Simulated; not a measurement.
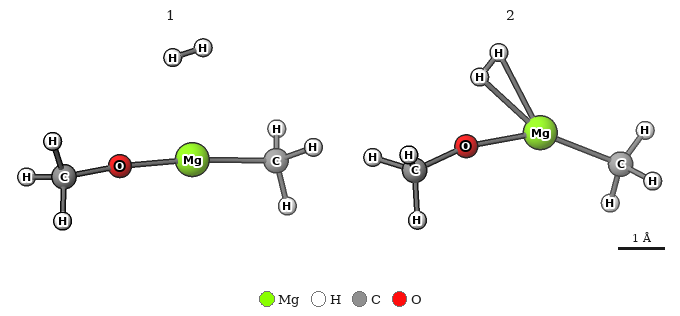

Two geometries of C2H8MgO (started from a transition state, displaced along its imaginary mode), drawn at one scale. One is the start of a relaxation, the other its converged end. Style: ball-and-stick. Shown at a tilt.

Method: RKS PBE0-D4/def2-TZVP. (force threshold 0.005 eV/Å; at most 200 steps)

Which one is relaxed?

Structure 1 is the relaxed one. The atom that moves furthest after the best rigid fit is an H atom (0.99 Å). Largest moves by element: H 0.99 Å, Mg 0.61 Å, O 0.46 Å, C 0.27 Å. Among the contacts that change: H–Mg 1.913 → 2.430 Å, H–Mg 2.012 → 2.525 Å, Mg–O 1.860 → 1.774 Å, H–H 0.722 → 0.752 Å. Bond angles that change, for instance: C–Mg–O 151.5° → 174.6°, Mg–O–C 166.6° → 174.8°, Mg–C–H 115.2° → 111.5°. Over 41 accepted moves (49 points after the start) the energy falls by 52.9 kJ/mol. The largest force component goes from 3.3 to 0.0028 eV/Å. The line search rejected the trial steps at points 7, 25, 27, 39, 40, 43, 46, 48 of the run, counted from 0. The forces were under the threshold at step 17 (counted from 0), but the run went on from there.

Run time: the PBE0-D4/def2-TZVP run behind this (12 atoms in its input) took 86 s of wall time on 4 threads of Arm Neoverse V2. Launch command: `dft run in.yaml --threads 4 --pin off --events-out ev --progress --plain --max-ram 9574MiB`. The host was shared, so the time is rough. The program was a development build.
